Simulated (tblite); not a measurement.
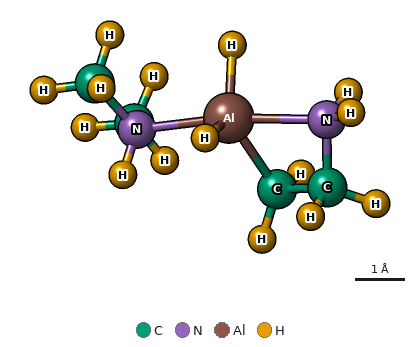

The structure (ball-and-stick view, seen at a tilt). Sticks mark near contacts. Bond lengths as drawn: Al–C 2.06 Å, Al–H 1.58 Å, Al–N 2.07 to 2.10 Å, C–C 1.53 Å, C–H 1.09 to 1.10 Å, C–N 1.45 to 1.47 Å and H–N 1.02 Å.

**C₄H₁₅AlN₂: frequency calculation**

System: C₄H₁₅AlN₂.
Method: GFN2-xTB harmonic vibrations, gas phase (tblite 0.8.0).

It belongs to a series of runs on one base structure; here: H on C replaced by NH2.

Input file:
```
{"job": {"kind": "ir", "xc": "GFN2-xTB", "basis": "xTB"}, "charge": 0, "multiplicity": 1}
C     -1.987706    -0.002461    -1.279489
N     -1.560084    -0.366205     0.060615
C     -2.457716     0.141061     1.080905
Al     0.347160     0.290166     0.503199
C      1.414276    -0.601859    -1.010152
C      2.647527    -0.454932    -0.116828
N      2.383013     0.771896     0.644043
H     -3.015129    -0.318025    -1.489180
H     -1.309436    -0.451463    -2.002270
H     -1.917198     1.080227    -1.375117
H     -1.528189    -1.381305     0.136263
H     -2.048371    -0.110918     2.057057
H     -3.472060    -0.260159     0.987640
H     -2.490111     1.225796     1.002247
H     -0.082211     1.810543     0.410684
H      0.343478    -0.507135     1.871996
H      1.345493    -1.633263    -1.373688
H      1.573791     0.012147    -1.909010
H      2.681191    -1.279600     0.598051
H      3.612855    -0.417118    -0.643620
H      3.022900     0.901789     1.423020
H      2.486115     1.570202     0.022000
```

The first line tells a small driver script what to run in tblite; the rest is the geometry in Å.

Machine: 1 CPU thread, shared host.

Launch command:
```bash
OMP_NUM_THREADS=1 python <driver script> task.json out
```

Log:
```
mode    cm-1     km/mol
  1      61.3      0.79
  2      95.4      8.78
  3     103.6      6.12
  4     132.8      4.19
  5     161.9      0.60
  6     191.8      1.32
  7     202.3      0.51
  8     211.5      3.42
  9     297.3      5.83
 10     342.6      3.02
 11     381.8     33.02
 12     390.1     21.30
 13     422.1     22.23
 14     442.4     34.89
 15     543.1    105.05
 16     623.3     44.14
 17     699.0     17.08
 18     723.8    457.46
 19     768.8    648.28
 20     877.8     21.65
 21     930.3    117.83
 22     968.7     39.22
 23     971.2      6.37
 24     999.3     27.02
 25    1004.5     23.94
 26    1028.6     51.40
 27    1057.2      0.99
 28    1071.6     20.88
 29    1169.3     68.16
 30    1175.1     21.60
 31    1199.4     20.89
 32    1230.4      2.67
 33    1242.3      7.64
 34    1260.0     11.23
 35    1328.5     15.06
 36    1355.9     19.14
 37    1404.6      0.31
 38    1415.1      3.52
 39    1463.1      1.96
 40    1469.7     13.61
 41    1478.0      9.61
 42    1485.6      3.57
 43    1486.9     19.35
 44    1494.2      3.70
 45    1520.4     36.76
 46    1592.0    384.27
 47    1595.8    343.58
 48    2844.6    144.57
 49    2869.1    116.39
 50    2919.7     74.27
 51    2936.7     10.51
 52    2939.7    116.05
 53    2969.6     50.01
 54    3018.3      8.88
 55    3027.2     13.32
 56    3029.9      7.30
 57    3032.8     20.18
 58    3309.7      5.96
 59    3346.4      2.07
 60    3358.6      4.78
```

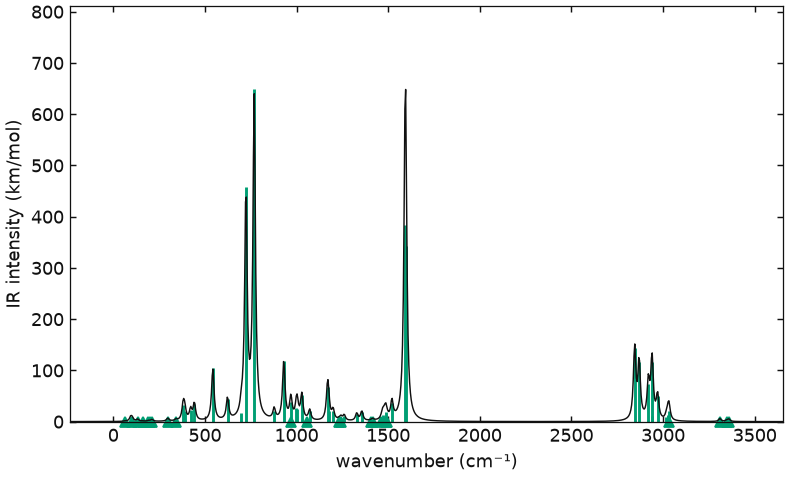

Harmonic infrared spectrum, unscaled: sticks (degenerate modes added up, dark ones marked on the axis) with a Lorentzian envelope of 16 cm⁻¹ full width, scaled to the tallest stick. 60 modes from 61 to 3359 cm⁻¹, none imaginary. The strongest line is at 769 cm⁻¹ (648 km/mol).

Summary:

- outcome: converged
- total energy: −629.5158 eV
- zero-point energy: 116.7570 kcal/mol
- wall time: 1.5 s
- peak memory: 0.18 GiB

Hardware used: one thread of Arm Neoverse N1. The machine was shared with other jobs.
